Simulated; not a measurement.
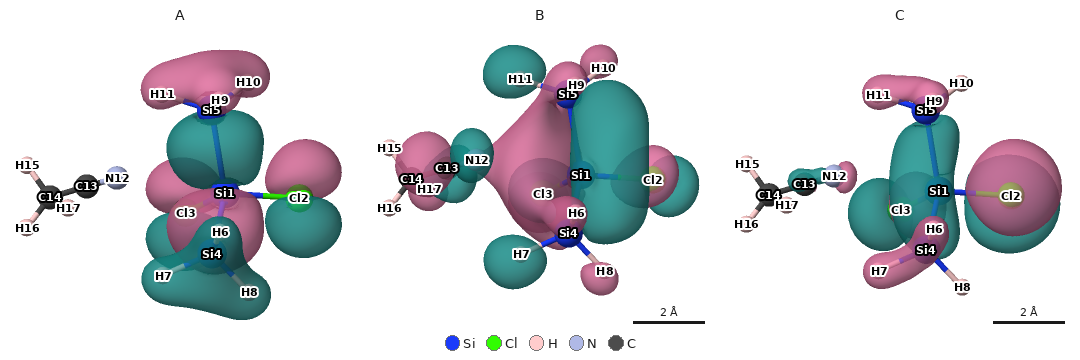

Figure. C2H9Cl2NSi3. Three frontier orbitals at ±0.06 Å⁻³ᐟ² (teal and pink are the two phases), in no order.

At this geometry the atoms fall into two loosely joined parts.

These are results of DFT B3LYP, Gaussian basis def2-SVP, not measurements.

```xyz
17

Si   -1.1724   -0.2690   -1.4734
Cl   -0.5423   -0.5739    0.5117
Cl   -0.6022   -1.9771   -2.5816
Si   -3.5329   -0.2067   -1.3608
Si    0.0959    1.5735   -2.2380
H    -3.9831    1.1991   -1.1490
H    -4.1692   -0.7716   -2.5810
H    -3.9329   -1.0293   -0.1809
H    -0.6421    2.8373   -1.9510
H     1.3747    1.5706   -1.4677
H     0.4066    1.4790   -3.6897
N    -2.4281    0.8718   -4.3386
C    -2.2418    0.0920   -5.1748
C    -1.9859   -0.9161   -6.1952
H    -1.3573   -0.5005   -6.9969
H    -2.9319   -1.2705   -6.6313
H    -1.4623   -1.7673   -5.7333
```

Which picture is the HOMO−1, the HOMO and the LUMO?

C is the HOMO−1 (−8.38 eV). Its weight (Hirshfeld) is mainly on Cl2 (about 65 %), Cl3 (about 10 %) and Si1 (about 10 %). A is the HOMO (−7.22 eV). It lies mainly on Si1 (about 20 %), Cl2 (about 20 %), Si4 (about 15 %), Si5 (about 15 %) and Cl3 (about 15 %). B is the LUMO (−0.65 eV). Its weight (Hirshfeld) is mainly on Si1 (about 30 %), Si4 (about 15 %), Si5 (about 15 %), Cl3 (about 10 %), Cl2 (about 10 %) and C13 (about 5 %).

What is the HOMO–LUMO gap?

6.57 eV between the orbital energies.

Cost: the B3LYP relaxation behind this (17 atoms in its input) took 6.5 min of wall time on 4 threads of Intel Xeon Platinum 8259CL (Skylake/Cascade Lake), with a peak memory of 0.68 GiB. Launch command: `dft run input.yaml --threads 4 --pin off --max-ram 10240MiB --backend cpu --events-out ev --progress --plain --runs-dir out`. The host was shared, and the program was a development build.
